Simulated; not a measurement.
## Run report: Si$_{3}$NH$_{9}$, geometry relaxation

System: Si$_{3}$NH$_{9}$.
Method: RKS PBE0-D4/def2-TZVPP.

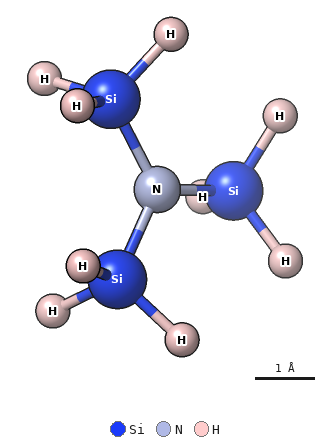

*The starting structure (ball-and-stick view, seen at a tilt).*

Bond lengths as drawn: H–Si 1.50 to 1.51 Å and N–Si 1.77 Å.

Key numbers

```tsv
quantity	value
outcome	converged
total energy	−25260.6564 eV
mean-field energy	−25260.3599 eV
SCF solution under orbital rotations	stable
largest force (length of the vector) at the end	0.003 eV/Å
hardware	4 threads of Intel Xeon @ 2.70GHz, 189 GiB of memory available, shared host
wall time	45 s (CPU time 2.6 min)
peak memory	0.96 GiB
```

The input
```yaml
crystal:
  periodic: [false, false, false]
  atoms:
    - { symbol: Si, position_ang: [0.28954658, 1.67226435, 0.49943707] }
    - { symbol: "N", position_ang: [0.01267177, 0.01650401, -0.06521517] }
    - { symbol: Si, position_ang: [-1.63456589, -0.52498229, -0.42645534] }
    - { symbol: Si, position_ang: [1.3337722, -1.16210008, -0.01390755] }
    - { symbol: H, position_ang: [-0.69431144, 2.58463692, -0.17968163] }
    - { symbol: H, position_ang: [0.11359908, 1.81901738, 1.99046973] }
    - { symbol: H, position_ang: [1.69758274, 2.07112049, 0.15310181] }
    - { symbol: H, position_ang: [-2.40658653, 0.62952773, -1.00324882] }
    - { symbol: H, position_ang: [-1.56508039, -1.65439287, -1.41701915] }
    - { symbol: H, position_ang: [-2.3695919, -1.01718158, 0.79548413] }
    - { symbol: H, position_ang: [1.46141928, -1.83953098, 1.32789926] }
    - { symbol: H, position_ang: [1.07622926, -2.22124425, -1.05000079] }
    - { symbol: H, position_ang: [2.62668527, -0.45074882, -0.30365355] }
basis:
  gaussian: { orbitals: def2-TZVPP }
hamiltonian:
  xc: pbe0
  dispersion: d4
relax:
  f_tol: 0.004
  max_steps: 150
```

Launch command:
```bash
dft run input.yaml --threads 4 --pin off --max-ram 10240MiB --backend cpu --events-out ev --progress --plain --runs-dir out
```

The program's output
```
The last accepted step is kept in [file] (removed where the run ends without a failure and the disk answers)
Engine: dft, x86_64-unknown-linux-gnu
Functional definition: PBE0
  parameter a = 0.25
  parameter kappa = 0.804
  parameter beta = 0.06672455060314922
  exchange = (1 - a)*pbe_x(kappa = kappa, mu = beta*pi^2/3) + a*exact_x
  correlation = pbe_c(beta = beta)
1559 factors; their error is unknown
mean field evaluation 1: about -25254.1555 eV, gradient 5.7e1 eV
mean field evaluation 2: about -25239.0775 eV, gradient 9.4e1 eV
mean field evaluation 4: about -25260.2375 eV, gradient 1.6e0 eV
mean field evaluation 8: about -25260.2422 eV, gradient 7.2e-2 eV
mean field evaluation 16: about -25260.2920 eV, gradient 1.2e-5 eV
mean field -25260.29197920 eV, -928.2986081947 hartree, gradient 1.2e-5 eV, S^2 0.000000; 0 other end points of the search recorded, 0 dependent functions left out
the calculation of the forces begins
reference -25260.29201848 eV, -928.2986096383 hartree; 29, 29 occupied and 254, 254 virtual orbitals, 1559 factors
relax step   1: F+E_penalty+E_count = -25260.58438223 eV  Δ(F+E_penalty+E_count) = +0.000e0 eV  max|allowed force component| = 3.907e-1 eV/Å  Δτ_max = 0.0000 Å  (26 SCF iters, accepted)
these checks for a lower state are left out or cut short: starts, cluster_reference, orbital_swaps, neighbouring_geometries, increment
1559 factors; their error is unknown
mean field -25260.35058753 eV, -928.3007620110 hartree, gradient 1.1e-5 eV, S^2 0.000000; 0 other end points of the search recorded, 0 dependent functions left out
the calculation of the forces begins
reference -25260.35062659 eV, -928.3007634467 hartree; 29, 29 occupied and 254, 254 virtual orbitals, 1559 factors
relax step   2: F+E_penalty+E_count = -25260.64557452 eV  Δ(F+E_penalty+E_count) = -6.119e-2 eV  max|allowed force component| = 3.293e-1 eV/Å  Δτ_max = 0.0333 Å  (29 SCF iters, accepted)
these checks for a lower state are left out or cut short: starts, cluster_reference, orbital_swaps, neighbouring_geometries, increment
1559 factors; their error is unknown
mean field -25260.35979059 eV, -928.3011002172 hartree, gradient 1.0e-5 eV, S^2 0.000000; 0 other end points of the search recorded, 0 dependent functions left out
the calculation of the forces begins
reference -25260.35982951 eV, -928.3011016477 hartree; 29, 29 occupied and 254, 254 virtual orbitals, 1559 factors
relax step   3: F+E_penalty+E_count = -25260.65631218 eV  Δ(F+E_penalty+E_count) = -1.074e-2 eV  max|allowed force component| = 2.096e-2 eV/Å  Δτ_max = 0.0150 Å  (29 SCF iters, accepted)
these checks for a lower state are left out or cut short: starts, cluster_reference, orbital_swaps, neighbouring_geometries, increment
1559 factors; their error is unknown
mean field evaluation 32: about -25260.3078 eV, gradient 2.8e-1 eV
mean field -25260.35985720 eV, -928.3011026653 hartree, gradient 1.5e-5 eV, S^2 0.000000; 0 other end points of the search recorded, 0 dependent functions left out
the calculation of the forces begins
reference -25260.35989613 eV, -928.3011040958 hartree; 29, 29 occupied and 254, 254 virtual orbitals, 1559 factors
relax step   4: F+E_penalty+E_count = -25260.65637612 eV  Δ(F+E_penalty+E_count) = -6.394e-5 eV  max|allowed force component| = 2.633e-3 eV/Å  Δτ_max = 0.0027 Å  (22 SCF iters, accepted)
these checks for a lower state are left out or cut short: starts, cluster_reference, orbital_swaps, neighbouring_geometries, increment
1559 factors; their error is unknown
mean field -25260.35941195 eV, -928.3010863027 hartree, gradient 1.0e-5 eV, S^2 0.000000; 0 other end points of the search recorded, 0 dependent functions left out
the calculation of the forces begins
reference -25260.35945085 eV, -928.3010877322 hartree; 29, 29 occupied and 254, 254 virtual orbitals, 1559 factors
relax step   5: F+E_penalty+E_count = -25260.65592842 eV  Δ(F+E_penalty+E_count) = +4.477e-4 eV  max|allowed force component| = 4.983e-2 eV/Å  Δτ_max = 0.0194 Å  (29 SCF iters, rejected (line search))
relax step   6: F+E_penalty+E_count = -25260.65637612 eV  Δ(F+E_penalty+E_count) = +0.000e0 eV  max|allowed force component| = 2.633e-3 eV/Å  Δτ_max = 0.0000 Å  (22 SCF iters, accepted)
```

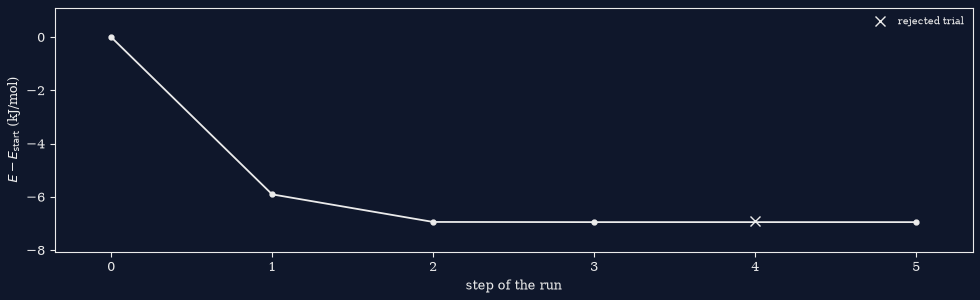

*Progress of the relaxation, step by step (the first geometry is step 0 here and step 1 in the log).*

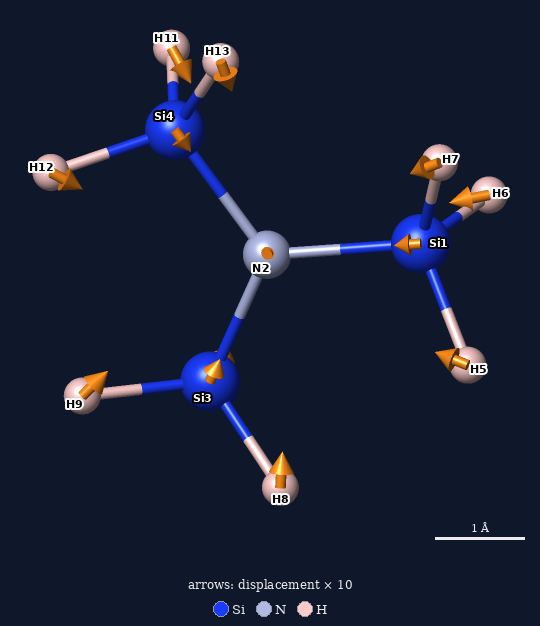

*The starting structure with the displacements as orange arrows, magnified 10 times (ball-and-stick view, seen at a tilt). The two geometries are laid on each other by the best rigid fit.*

The largest moves after the best rigid fit, 0.047 Å, are those of H6, H10 and H11. By element the largest moves are H 0.047 Å, Si 0.031 Å, N 0.012 Å. Distances before and after: N2–Si3 1.771 → 1.739 Å, Si1–H6 1.509 → 1.489 Å, Si1–H5 1.504 → 1.485 Å. The energy falls by 6.95 kJ/mol in 5 geometry steps. Largest force component: 0.39 eV/Å at the start, 0.0026 eV/Å at the end. The line search rejected the trial step at point 4 (counted from 0) and went back. (Atoms are counted from 1 in the order of the input.)

```
1559 factors; their error is unknown
mean field -25260.35985720 eV, -928.3011026653 hartree, gradient 1.5e-5 eV, S^2 0.000000; 1 other end points of the search recorded, 0 dependent functions left out
the calculation of the forces begins
reference -25260.35989613 eV, -928.3011040958 hartree; 29, 29 occupied and 254, 254 virtual orbitals, 1559 factors
Total energy: -25260.65641504 eV, -928.3120009650 hartree
Atom 0 at     0.284687     1.643131     0.489425 Å, force    -0.000636    -0.001606     0.002081 eV/Å
Atom 1 at     0.010526     0.013729    -0.054141 Å, force     0.000507     0.000674    -0.002627 eV/Å
Atom 2 at    -1.605542    -0.515442    -0.420090 Å, force     0.000527    -0.000291     0.002633 eV/Å
Atom 3 at     1.310497    -1.141322    -0.014827 Å, force    -0.001264     0.000088     0.002391 eV/Å
Atom 4 at    -0.687706     2.543302    -0.180279 Å, force     0.000884     0.000374    -0.000807 eV/Å
Atom 5 at     0.109893     1.782718     1.961028 Å, force     0.000073     0.000801     0.000701 eV/Å
Atom 6 at     1.675287     2.036013     0.148497 Å, force    -0.000413     0.000650    -0.000984 eV/Å
Atom 7 at    -2.367726     0.624997    -0.988270 Å, force     0.000148    -0.000454    -0.001136 eV/Å
Atom 8 at    -1.536348    -1.631272    -1.397073 Å, force    -0.000305     0.000780    -0.000931 eV/Å
Atom 9 at    -2.326558    -1.000124     0.788574 Å, force    -0.000960    -0.000399     0.000197 eV/Å
Atom 10 at     1.432340    -1.806981     1.310956 Å, force     0.000633    -0.000736     0.000423 eV/Å
Atom 11 at     1.055129    -2.187440    -1.036973 Å, force     0.000824     0.000540    -0.000775 eV/Å
Atom 12 at     2.586889    -0.438420    -0.299617 Å, force    -0.000021    -0.000421    -0.001166 eV/Å
Dipole moment:     0.004783     0.006255    -0.024751 e Å
```

Trajectory as extended XYZ (Å, eV, eV/Å), 6 frames, from step=1 to step=6
```
13
Properties=species:S:1:pos:R:3:forces:R:3 step=1 energy=-25260.58438
Si    0.2895    1.6723    0.4994   -0.0595  -0.3807  -0.1589
N     0.0127    0.0165   -0.0652   -0.0326  -0.0420   0.1666
Si   -1.6346   -0.5250   -0.4265    0.3907   0.1334   0.0582
Si    1.3338   -1.1621   -0.0139   -0.3040   0.2827  -0.0385
H    -0.6943    2.5846   -0.1797    0.2141  -0.2207   0.1489
H     0.1136    1.8190    1.9905    0.0339  -0.0669  -0.3467
H     1.6976    2.0711    0.1531   -0.3156  -0.1069   0.0752
H    -2.4066    0.6295   -1.0032    0.1876  -0.2511   0.1360
H    -1.5651   -1.6544   -1.4170    0.0012   0.2549   0.2277
H    -2.3696   -1.0172    0.7955    0.1987   0.1216  -0.2673
H     1.4614   -1.8395    1.3279   -0.0556   0.1762  -0.3026
H     1.0762   -2.2212   -1.0500    0.0422   0.2460   0.2334
H     2.6267   -0.4507   -0.3037   -0.3012  -0.1463   0.0681
13
Properties=species:S:1:pos:R:3:forces:R:3 step=2 energy=-25260.64557
Si    0.2871    1.6571    0.4937   -0.0558  -0.3293  -0.1068
N     0.0111    0.0144   -0.0569   -0.0100  -0.0129   0.0515
Si   -1.6193   -0.5199   -0.4236    0.3254   0.1060   0.0766
Si    1.3217   -1.1511   -0.0149   -0.2627   0.2321  -0.0052
H    -0.6908    2.5548   -0.1805    0.0577  -0.0369   0.0393
H     0.1109    1.7931    1.9697    0.0113   0.0020  -0.0782
H     1.6827    2.0452    0.1497   -0.0758  -0.0082   0.0207
H    -2.3786    0.6276   -0.9923    0.0305  -0.0679   0.0263
H    -1.5436   -1.6387   -1.4029   -0.0164   0.0595   0.0493
H    -2.3390   -1.0051    0.7908    0.0303   0.0237  -0.0691
H     1.4407   -1.8164    1.3160    0.0010   0.0299  -0.0731
H     1.0600   -2.1975   -1.0411    0.0255   0.0505   0.0551
H     2.5985   -0.4407   -0.3005   -0.0610  -0.0483   0.0135
13
Properties=species:S:1:pos:R:3:forces:R:3 step=3 energy=-25260.65631
Si    0.2846    1.6429    0.4900    0.0016  -0.0019  -0.0143
N     0.0110    0.0144   -0.0568   -0.0041  -0.0052   0.0210
Si   -1.6055   -0.5155   -0.4195    0.0075   0.0048  -0.0114
Si    1.3103   -1.1414   -0.0143   -0.0016   0.0068  -0.0127
H    -0.6868    2.5432   -0.1799   -0.0080   0.0061  -0.0029
H     0.1100    1.7829    1.9610   -0.0023  -0.0037   0.0108
H     1.6743    2.0363    0.1486    0.0103   0.0022  -0.0003
H    -2.3676    0.6240   -0.9883   -0.0061   0.0083  -0.0020
H    -1.5369   -1.6305   -1.3967    0.0003  -0.0091  -0.0052
H    -2.3267   -1.0001    0.7884   -0.0013  -0.0025   0.0113
H     1.4325   -1.8071    1.3108   -0.0029  -0.0022   0.0111
H     1.0558   -2.1869   -1.0365   -0.0026  -0.0085  -0.0055
H     2.5863   -0.4393   -0.2997    0.0092   0.0050   0.0002
13
Properties=species:S:1:pos:R:3:forces:R:3 step=4 energy=-25260.65638
Si    0.2847    1.6431    0.4894   -0.0006  -0.0016   0.0021
N     0.0105    0.0137   -0.0541    0.0005   0.0007  -0.0026
Si   -1.6055   -0.5154   -0.4201    0.0005  -0.0003   0.0026
Si    1.3105   -1.1413   -0.0148   -0.0013   0.0001   0.0024
H    -0.6877    2.5433   -0.1803    0.0009   0.0004  -0.0008
H     0.1099    1.7827    1.9610    0.0001   0.0008   0.0007
H     1.6753    2.0360    0.1485   -0.0004   0.0006  -0.0010
H    -2.3677    0.6250   -0.9883    0.0001  -0.0005  -0.0011
H    -1.5363   -1.6313   -1.3971   -0.0003   0.0008  -0.0009
H    -2.3266   -1.0001    0.7886   -0.0010  -0.0004   0.0002
H     1.4323   -1.8070    1.3110    0.0006  -0.0007   0.0004
H     1.0551   -2.1874   -1.0370    0.0008   0.0005  -0.0008
H     2.5869   -0.4384   -0.2996    0.0000  -0.0004  -0.0012
13
Properties=species:S:1:pos:R:3:forces:R:3 step=5 energy=-25260.65593 accepted=F
Si    0.2844    1.6496    0.4896    0.0052   0.0049  -0.0090
N     0.0161    0.0197   -0.0516   -0.0452  -0.0498  -0.0238
Si   -1.5995   -0.5152   -0.4174   -0.0003   0.0009   0.0172
Si    1.3088   -1.1436   -0.0158    0.0034   0.0045   0.0043
H    -0.6900    2.5414   -0.1889    0.0120   0.0093   0.0045
H     0.1025    1.7965    1.9597    0.0020  -0.0037  -0.0009
H     1.6761    2.0412    0.1515   -0.0024   0.0107   0.0026
H    -2.3717    0.6194   -0.9831    0.0089   0.0109   0.0033
H    -1.5313   -1.6292   -1.3966    0.0109   0.0007  -0.0001
H    -2.3131   -1.0059    0.7932   -0.0054   0.0006  -0.0007
H     1.4205   -1.8211    1.3050    0.0033   0.0037   0.0006
H     1.0475   -2.1810   -1.0457    0.0065   0.0040   0.0008
H     2.5911   -0.4488   -0.2928    0.0011   0.0033   0.0014
13
Properties=species:S:1:pos:R:3:forces:R:3 step=6 energy=-25260.65638
Si    0.2847    1.6431    0.4894   -0.0006  -0.0016   0.0021
N     0.0105    0.0137   -0.0541    0.0005   0.0007  -0.0026
Si   -1.6055   -0.5154   -0.4201    0.0005  -0.0003   0.0026
Si    1.3105   -1.1413   -0.0148   -0.0013   0.0001   0.0024
H    -0.6877    2.5433   -0.1803    0.0009   0.0004  -0.0008
H     0.1099    1.7827    1.9610    0.0001   0.0008   0.0007
H     1.6753    2.0360    0.1485   -0.0004   0.0006  -0.0010
H    -2.3677    0.6250   -0.9883    0.0001  -0.0005  -0.0011
H    -1.5363   -1.6313   -1.3971   -0.0003   0.0008  -0.0009
H    -2.3266   -1.0001    0.7886   -0.0010  -0.0004   0.0002
H     1.4323   -1.8070    1.3110    0.0006  -0.0007   0.0004
H     1.0551   -2.1874   -1.0370    0.0008   0.0005  -0.0008
H     2.5869   -0.4384   -0.2996    0.0000  -0.0004  -0.0012
```
